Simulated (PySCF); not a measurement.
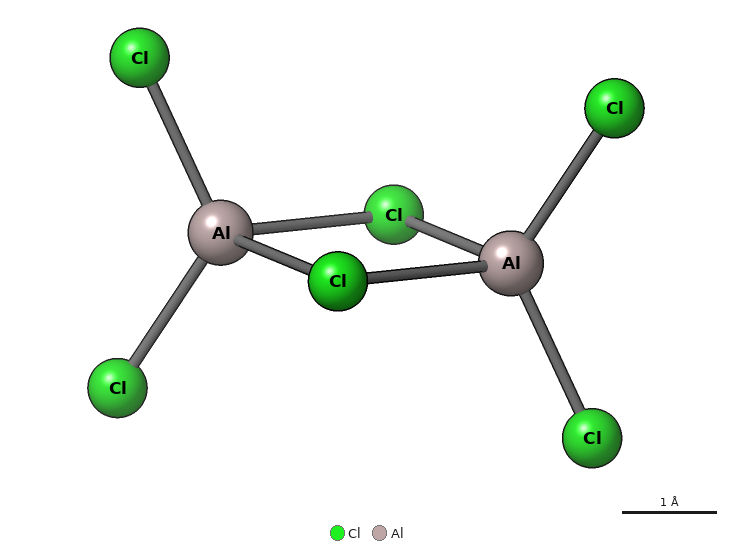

Every bond is drawn as one stick, whatever its order.

The computed structure is the end point of a PBE0-D3(BJ)/def2-TZVP optimisation. No frequency run is at hand to confirm it as a minimum.

Identify the structure.

Formula Al2Cl6. As SMILES it reads `[Cl][Al-]1([Cl])[Cl+][Al-]([Cl])([Cl])[Cl+]1`. This geometry has D2h symmetry. Coordination, clear cases only: 2 Cl bent.

The PBE0-D3(BJ)/def2-TZVP geometry optimisation behind this (8 atoms in its input) took 12 min of wall time on 2 threads of AMD EPYC, with a peak memory of 1.9 GiB. The host was shared with other jobs, which can slow a run.
